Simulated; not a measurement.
# States layer by layer in La/Co(0001)

The density of states of La/Co(0001), projected onto the atoms of each layer (PBE, 6 × 6 k-points in the plane). Symbols along the top name the layers, the dashed line is the Fermi level. The brightest or darkest 1 % of values share one colour.

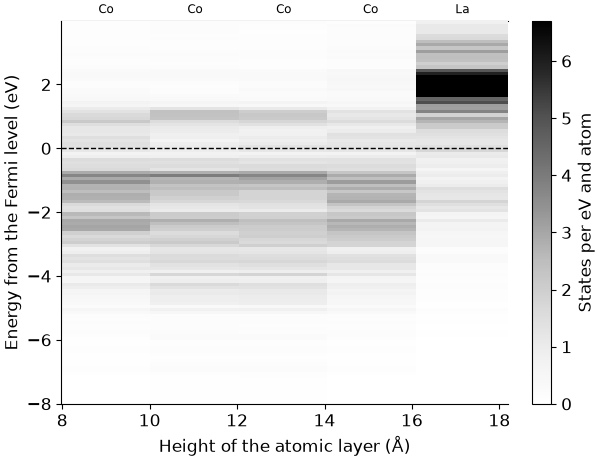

Within 1 eV of the Fermi level the Co layer at 9.0 Å has the most states, 1.64 per eV and atom, and several layers, among them the La one at 17.2 Å, the fewest, 1.38. There is one La atom to 21.8 Å² of surface. La sits on the upper face alone, in fcc hollows; whether it would rather sit elsewhere isn't told here. The lower face is bare.

Unless a measurement is named, the values are calculated.

Cost of the run (relaxation of atoms and DOS, PBE, spin-polarised, LaCo16, 17 atoms, k-mesh 6×6×1, cutoff 420 eV): 14 min of wall time on 4 threads of Arm Neoverse V1, shared host.
